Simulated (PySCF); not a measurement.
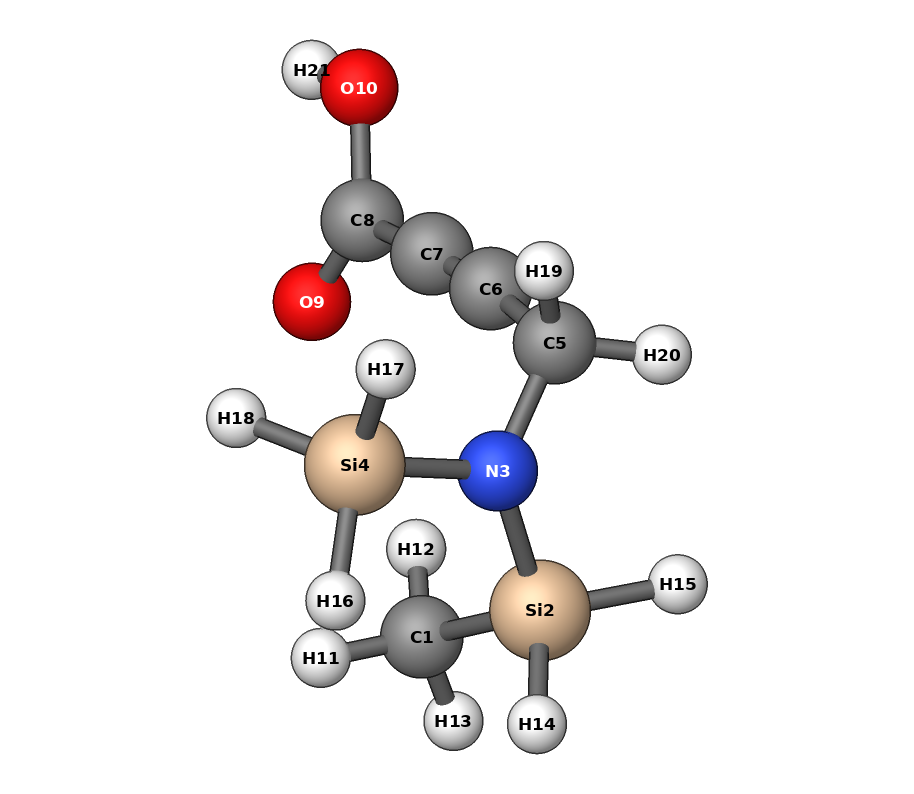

Computed geometry: GFN2-xTB optimisation. No frequency run is at hand to confirm it as a minimum. Properties computed with GIAO PBE0/pcSseg-1 NMR shielding, non-relativistic, gas phase (PySCF 2.14.0). Principal shieldings σ11 ≤ σ22 ≤ σ33, span Ω = σ33 − σ11, skew κ = 3(σiso − σ22)/Ω.

### Which O atom has the most anisotropic shielding?

O9, with a span of 634 ppm.

Give the shielding tensors of the O atoms.

| atom | σ11 | σ22 | σ33 | σiso | Ω | κ |
| --- | --- | --- | --- | --- | --- | --- |
| O9 | −375.6 | −238.5 | 258.1 | −118.7 | 633.8 | 0.57 |
| O10 | −37.1 | 144.5 | 252.7 | 120.0 | 289.8 | −0.25 |

Shieldings and span in ppm.

The geometry is semi-empirical. Around Si such bond lengths and angles can be off by a tenth of an ångström or more and by several degrees, and values that hang on the shape move with them.

Time and hardware: the PBE0/pcSseg-1 NMR shielding run behind this (21 atoms in its input) needed 2.2 min of wall time on one thread of Arm Neoverse N1, with a peak memory of 1.1 GiB. The host was shared with other jobs.
